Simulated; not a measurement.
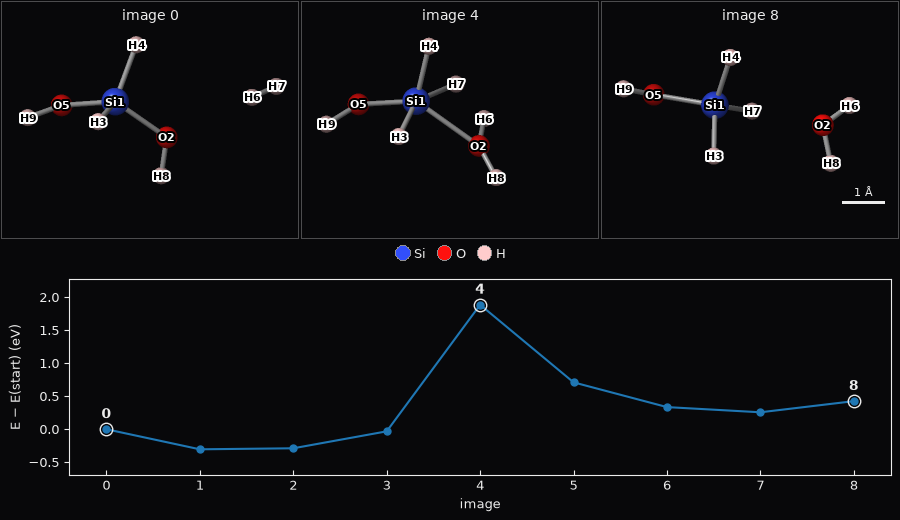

NEB run on SiH₆O₂, made up of SiH$_{4}$O$_{2}$ and H₂. Images are numbered from 0 (start) to 8 (end). A ball-and-stick model, seen at a tilt.

The calculation used RKS CAM-B3LYP-D4/6-31G.

Input file:
```yaml
crystal:
  periodic: [false, false, false]
  atoms:
    - {symbol: Si, position_ang: [-0.813447, -0.440812, -0.236459]}
    - {symbol: O, position_ang: [0.813812, -0.289383, -0.130177]}
    - {symbol: H, position_ang: [-1.204423, -1.798632, -0.710884]}
    - {symbol: H, position_ang: [-1.292994, -0.179947, 1.135430]}
    - {symbol: O, position_ang: [-1.443749, 0.657222, -1.284291]}
    - {symbol: H, position_ang: [2.105654, 0.875852, 1.809391]}
    - {symbol: H, position_ang: [2.486936, 1.219266, 2.353357]}
    - {symbol: H, position_ang: [1.329797, -0.367859, -0.933779]}
    - {symbol: H, position_ang: [-1.981585, 0.324293, -2.002589]}
basis:
  gaussian: {orbitals: 6-31G}
hamiltonian: {xc: {name: CAM-B3LYP}, dispersion: d4}
neb:
  images: 7
  climbing: immediate
  max_iterations: 25
  initial_path: idpp
  final_atoms:
    - {symbol: Si, position_ang: [-0.624686, 0.415289, -0.084983]}
    - {symbol: O, position_ang: [1.657691, -1.266513, 0.361090]}
    - {symbol: H, position_ang: [-0.435432, -0.465236, -1.268216]}
    - {symbol: H, position_ang: [-0.894669, -0.406168, 1.122298]}
    - {symbol: O, position_ang: [-1.884972, 1.457303, -0.356134]}
    - {symbol: H, position_ang: [2.212272, -0.878585, 1.042366]}
    - {symbol: H, position_ang: [0.536561, 1.312269, 0.110843]}
    - {symbol: H, position_ang: [2.184775, -1.239928, -0.441178]}
    - {symbol: H, position_ang: [-2.751542, 1.071571, -0.486086]}
```

Launched with:
```bash
dft run in.yaml --threads 2 --pin off --events-out ev --progress --plain --max-ram 4352MiB
```

Question: Describe the mechanism and the energy profile.

Answer: Relative to the start the highest point is image 4 at +1.89 eV and the end lies at +0.43 eV, but the profile dips to +0.26 eV at image 7 on the way, so an end point isn't at the bottom of its valley along this path. Breaking: H6–H7 (0.75 → 1.12 at the top → 2.91 Å), Si1–O2 (1.64 → 1.90 at the top → 2.87 Å). Forming: O2–H6 (2.61 → 1.15 at the top → 0.96 Å), Si1–H7 (4.51 → 1.81 at the top → 1.48 Å). The band converged in 18 iterations. The largest component of the band force went from 4.4 to 0.037 eV/Å. The climbing image converged on the top of the path. The largest force component is 2.21 eV/Å at the start and 1.64 eV/Å at the end; unless such forces sit on atoms held in place, that end is no minimum, and the barrier measured from it can be far off.

Limits of the set-up: the start holds two separate molecules, 2.6 Å apart at their closest, whose relative position is a soft coordinate; the basis has no polarisation functions, which atoms past neon need.

Time and hardware: the run behind this (9 atoms in its input) took 2.4 min of wall time on 2 threads (processor not recorded). The program was a development build.
